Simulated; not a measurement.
## Run report: AlIn2Sb3, single-point calculation

- system: AlIn2Sb3 (I-4m2, 6 atoms in the cell)
- method: DFT, r2SCAN, plane waves, PAW

The structure was built on a prototype by a generator; it need not be a known phase. The run did not end well. The geometry comes from this level: r2SCAN. Figures and captions count atoms from 1; the log counts them from 0 in places.

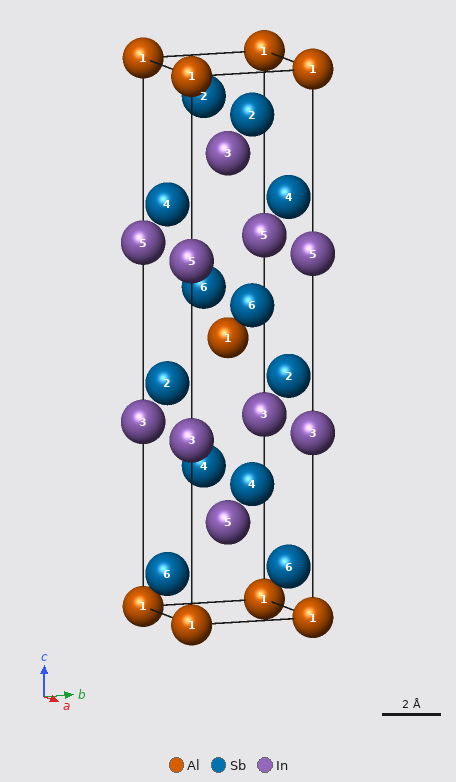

Fig. 1: The input geometry (spheres-only view of the cell 2 times as large as that of the calculation, set on its symmetry axes, seen slightly off an axis; atoms are numbered from 1 in the order of the input). An atom can appear more than once, as a periodic image.

Input file:
```yaml
crystal:
  lattice:
    - [-2.2701161286, 2.2701161286, 9.6510592214]
    - [2.2701161286, -2.2701161286, 9.6510592214]
    - [2.2701161286, 2.2701161286, -9.6510592214]
  atoms:
    - { symbol: Al, position: [0.0, 0.0, 0.0] }
    - { symbol: Sb, position: [0.4238859441, 0.9238859441, 0.5] }
    - { symbol: In, position: [0.3365445405, 0.3365445405, 0.0] }
    - { symbol: Sb, position: [0.75, 0.25, 0.5] }
    - { symbol: In, position: [0.6634554595, 0.6634554595, 0.0] }
    - { symbol: Sb, position: [0.0761140559, 0.5761140559, 0.5] }
kpoints:
  mp_grid: { grid: [6, 6, 6] }
hamiltonian:
  xc: r2scan
scf:
  occupations: { method: fixed }
dielectric: {}
```

Run on 4 threads of Arm Neoverse V1, 24 GiB of memory available, shared host.

Command:
```bash
dft run input.yaml --threads 4 --pin off --max-ram 6451MiB --backend cpu --events-out ev --progress --plain --runs-dir out
```

Log:
```
Engine: dft, aarch64-unknown-linux-gnu
Pseudopotentials: kind: paw
Pseudopotential: Al, paw, valence charge 3, recommended cutoff 500 eV (meta_gga), Al.paw
Pseudopotential: Sb, paw, valence charge 15, recommended cutoff 500 eV (meta_gga), Sb.paw
Pseudopotential: In, paw, valence charge 13, recommended cutoff 500 eV (meta_gga), In.paw
Functional definition: r2SCAN
  parameter k0 = 0.174
  parameter k1 = 0.065
  parameter a1 = 4.9479
  exchange = r2scan_x(k0 = k0, k1 = k1, a1 = a1)
  correlation = r2scan_c
Crystal: 6 atoms, lattice volume = 198.944 Å³
Basis set: ecut = 500 eV, 5047 PW (Γ), exchange–correlation on 300×300×300 points (64 copies of the dense FFT grid, shifted against one another)
Bands: 45, of which v1, the nominal top of the filled ones, is band 37 counted from 1 (36 counted from 0)
Symmetry: 8 space group operations
k-points: 68 of 216 (irreducible under 2 space group operations, time reversal used)
Non-local potential: Al, projectors of the file, l = 0: 2, l = 1: 2, l = 2: 1
Non-local potential: Sb, projectors of the file, l = 0: 2, l = 1: 2, l = 2: 2, l = 3: 2
Non-local potential: In, projectors of the file, l = 0: 2, l = 1: 2, l = 2: 2, l = 3: 2
PAW form: soft (Blöchl's): semilocal exchange-correlation on the pseudo side does not see the compensation charge
PAW frozen core: Al, regenerated for the run's functional (the file was generated under x = pbe(κ = 0.804, μ = 0.2195149727645171), c = pbe(β = 0.06672455060314922))
PAW frozen core: Sb, regenerated for the run's functional (the file was generated under x = pbe(κ = 0.804, μ = 0.2195149727645171), c = pbe(β = 0.06672455060314922))
PAW frozen core: In, regenerated for the run's functional (the file was generated under x = pbe(κ = 0.804, μ = 0.2195149727645171), c = pbe(β = 0.06672455060314922))
PAW one-centre angular grid: Al, 302 points (default); XC on 160 Gauss nodes
PAW one-centre angular grid: Sb, 590 points (default); XC on 160 Gauss nodes
PAW one-centre angular grid: In, 590 points (default); XC on 289 of its mesh's 2783 points in the sphere
Initial density: superposition of atomic densities (neutral atoms: chi_scale 0, normalization atom), corrected by the library's trained network
Initial wavefunctions: pseudopotential atomic-orbital guess
Functional: x = r2scan, c = r2scan; τ floored in thin density (d = 2e-4 eV/Å³)
SCF iter   1: F=—  HF=-31262.861676 eV  |F-HF|=—  |Δ(HF+E_count)|=         —  Δρ=5.41e-3  dr2=4.27e-2  dr2_τ=1.87e-2  ethr=1.77e-3  ⟨swp⟩=5.0  Hψ=10822  notcnv=0  defer=381
preconditioner: auto → Resta (q_TF=auto, 2.314 Å⁻¹)  ε∞=2.9  [insulator: Δε(μ)=0.562 eV  Ē_g=12.767 eV  n_scr=42 (ndim 8)  ℏωp=17.5 eV  f_vac=0.080  ε∞_Penn≈2.9]
SCF iter   2: F=—  HF=-31262.887490 eV  |F-HF|=—  |Δ(HF+E_count)|=   2.58e-2  Δρ=2.29e-3  dr2=8.18e-3  dr2_τ=1.49e-4  ethr=5.77e-5  ⟨swp⟩=2.4  Hψ=5269  notcnv=0  defer=406
SCF iter   3: F=—  HF=-31262.887251 eV  |F-HF|=—  |Δ(HF+E_count)|=   2.39e-4  Δρ=7.00e-4  dr2=9.49e-4  dr2_τ=1.80e-5  ethr=1.11e-5  ⟨swp⟩=2.2  Hψ=3581  notcnv=0  defer=408
SCF iter   4: F=—  HF=-31262.887322 eV  |F-HF|=—  |Δ(HF+E_count)|=   7.13e-5  Δρ=1.39e-4  dr2=1.05e-4  dr2_τ=2.08e-6  ethr=1.28e-6  ⟨swp⟩=2.0  Hψ=3714  notcnv=0  defer=408
SCF iter   5: F=—  HF=-31262.887328 eV  |F-HF|=—  |Δ(HF+E_count)|=   5.87e-6  Δρ=5.23e-5  dr2=7.96e-6  dr2_τ=1.90e-7  ethr=1.42e-7  ⟨swp⟩=2.5  Hψ=4330  notcnv=0  defer=319
SCF iter   6: F=—  HF=-31262.887327 eV  |F-HF|=—  |Δ(HF+E_count)|=   2.91e-7  Δρ=1.12e-5  dr2=4.06e-7  dr2_τ=5.94e-9  ethr=1.08e-8  ⟨swp⟩=2.6  Hψ=4789  notcnv=0  defer=223
SCF iter   7: F=—  HF=-31262.887311 eV  |F-HF|=—  |Δ(HF+E_count)|=   1.67e-5  Δρ=3.80e-6  dr2=2.46e-8  dr2_τ=5.51e-10  ethr=5.49e-10  ⟨swp⟩=2.4  Hψ=5294  notcnv=0  defer=199
SCF iter   8: F=—  HF=-31262.887311 eV  |F-HF|=—  |Δ(HF+E_count)|=   2.26e-8  Δρ=7.13e-7  dr2=9.73e-10  dr2_τ=3.05e-11  ethr=3.32e-11  ⟨swp⟩=2.0  Hψ=5198  notcnv=0  defer=199
SCF iter   9: F=-31262.887311 eV  HF=-31262.887311 eV  |F-HF|=1.46e-11  |Δ(HF+E_count)|=  4.26e-10  Δρ=1.06e-7  dr2=3.62e-11  dr2_τ=9.58e-13  ethr=1.00e-12  ⟨swp⟩=12.4  Hψ=15136  notcnv=0
SCF 1 converged in 9 iterations: F = -31262.887311 eV  dr2 = 3.62e-11
  greatest PAW one-centre occupation: 0.993 electrons in one spin orbital (limit 2), on the Sb atom at site 3 (counted from 0), in its partial waves of l = 2
```

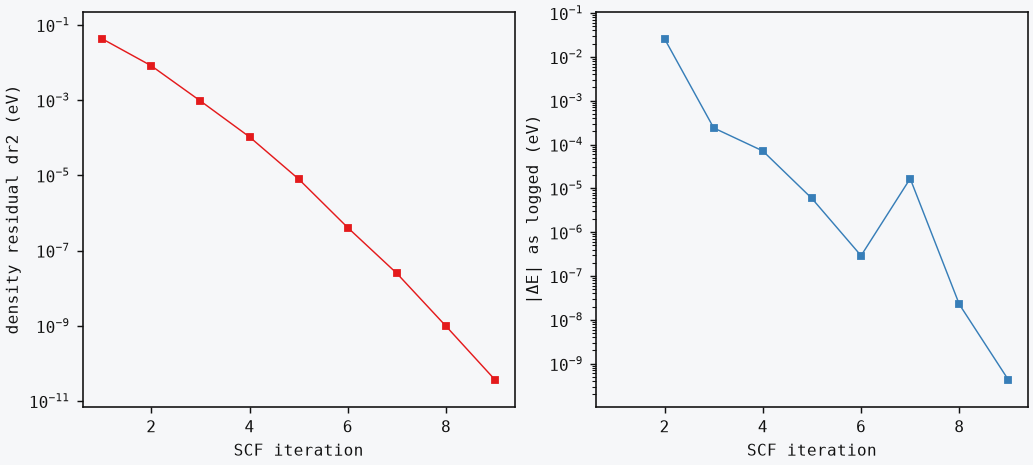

Fig. 2: Convergence of the self-consistent field: density residual dr2 and size of the energy change against the SCF iteration. The run ended after 9 iterations.

```
NSCF: frozen V_eff on 3 k-points
DFPT response loops at Γ: preconditioner auto → Resta (q_TF=auto, 2.314 Å⁻¹)  ε∞=9.9 (no band partly filled); β = 1.00, the filter's whole step (`scf.mixing.beta` (0.50) is not read by the response loops at its default; to damp them type it under 1.00, their step now; it binds the ground state too); Broyden in place of MSR1
```

Outcome:

```csv
quantity,value
outcome,stopped at the time limit
space group (tolerance 0.01 Å),I-4m2 (119)
wall time,4.6 min (CPU time 18 min)
peak memory,6.2 GiB
```

What went wrong:

The run was cut off by its time limit, so the output is incomplete.
